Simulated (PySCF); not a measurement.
# Frequency calculation of BCl2F

BCl2F, computed with RKS PBE0-D4/def2-TZVP, density fitting (PySCF 2.14.0).

The geometry comes from this level: PBE0-D4/def2-TZVP.

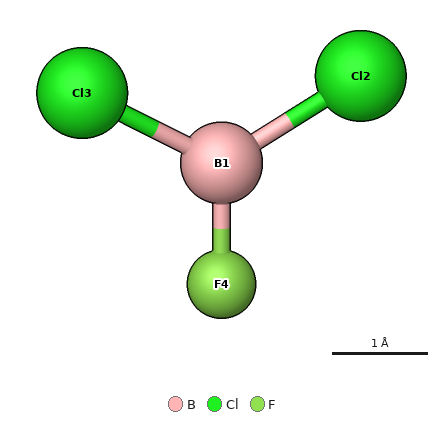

**Figure 1.** The structure (ball-and-stick view, seen at an oblique angle; atoms are numbered from 1 in the order of the input).

Input file
```python
import json, numpy as np
from pyscf import gto, scf, dft, mp, cc
EV, BOHR = 27.211386245988, 0.529177210903
mol = gto.M(atom="""
B -1.046255 0.347865 -0.177430
Cl -1.038407 -0.593639 -1.639085
Cl -0.526633 2.007177 -0.163224
F -1.452652 -0.205511 0.938594
""", basis="def2-tzvp", charge=0, spin=0, max_memory=8670, verbose=0)
def mean_field(mol, dm=None):
    mf = dft.RKS(mol, xc="pbe0").density_fit()
    mf.conv_tol = 1e-9; mf.grids.level = 4
    mf.kernel(dm0=dm)
    if not mf.converged: mf = mf.newton().run(mf.mo_coeff, mf.mo_occ)
    assert mf.converged
    return mf
def d4(mol):
    from pyscf.dispersion.dftd4 import DFTD4Dispersion
    real = gto.M(atom=[(mol.atom_pure_symbol(i), mol.atom_coord(i)) for i in range(4)], unit='B', charge=mol.charge, spin=None, basis='def2-svp', verbose=0)
    r = DFTD4Dispersion(real, xc="pbe0", atm=True).get_dispersion(grad=True); return r["energy"], r["gradient"]
def energy_and_gradient(mol, dm=None):
    mf = mean_field(mol, dm); e, g = d4(mol)
    return mf, (mf.e_tot + e) * EV, (mf.nuc_grad_method().kernel()[:4] + g) * EV / BOHR
out = {}
from pyscf.hessian import thermo
mf = mean_field(mol); n = mol.natm; h = mf.Hessian().kernel(); x0 = mol.atom_coords()
for i in range(n):
    for a in range(3):
        g = []
        for s in (1, -1):
            x = x0.copy(); x[i, a] += s * 0.005; g.append(d4(mol.set_geom_(x, unit='B', inplace=False))[1])
        h[i, :, a, :] += (g[0] - g[1]) / 0.01
for i in range(n): h[i, i] -= h[i].sum(0)  # translational sum rule: the analytic Hessian lacks the grid's response
w = thermo.harmonic_analysis(mol, h, imaginary_freq=False)['freq_wavenumber']; r = w[w > 0] * 1.239842e-4; T = [298.15, 498.15, 698.15, 898.15]
print("Vibrations: " + " ".join(f"{a:.2f}" for a in w) + f" cm⁻¹, zero-point energy {r.sum() / 2:.6f} eV")
A = [r.sum() / 2 + 8.617333e-5 * t * np.log(1 - np.exp(-r / 8.617333e-5 / t)).sum() for t in T]
out.update(energy=(mf.e_tot + d4(mol)[0]) * EV, converged=True, hessian=(h.transpose(0, 2, 1, 3).reshape(3 * n, -1) * EV / BOHR**2).round(5).tolist(), temperatures=T, free_energy=A)
out['s2'] = mf.spin_square()[0]; out['nelec'] = mol.nelec
print(f"Total energy {out['energy']:.6f} eV, <S^2> {out['s2']:.4f}")
json.dump(out, open("out.json", "w"), default=float)
```

Hardware: 4 threads of Arm Neoverse V2, 23 GiB of memory available, shared host.

Launched with:
```bash
OMP_NUM_THREADS=4 python run.py
```

Output
```
Vibrations: 265.45 364.57 526.33 565.20 1008.82 1346.90 cm⁻¹, zero-point energy 0.252759 eV
Total energy -28432.882706 eV, <S^2> 0.0000
```

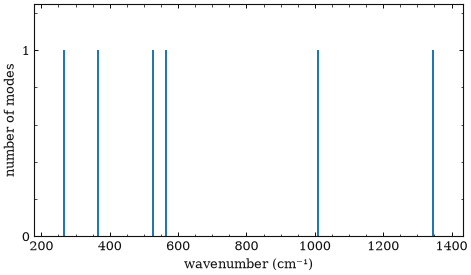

**Figure 2.** Harmonic vibrational wavenumbers from the force constants; neighbouring modes closer than 5 cm⁻¹ are counted in one stick. 6 modes from 265 to 1347 cm⁻¹, none imaginary.

Summary

| quantity | value |
| --- | --- |
| outcome | converged |
| total energy | −28432.8827 eV |
| wall time | 58 s (CPU time 3.4 min) |
| peak memory | 1.8 GiB |
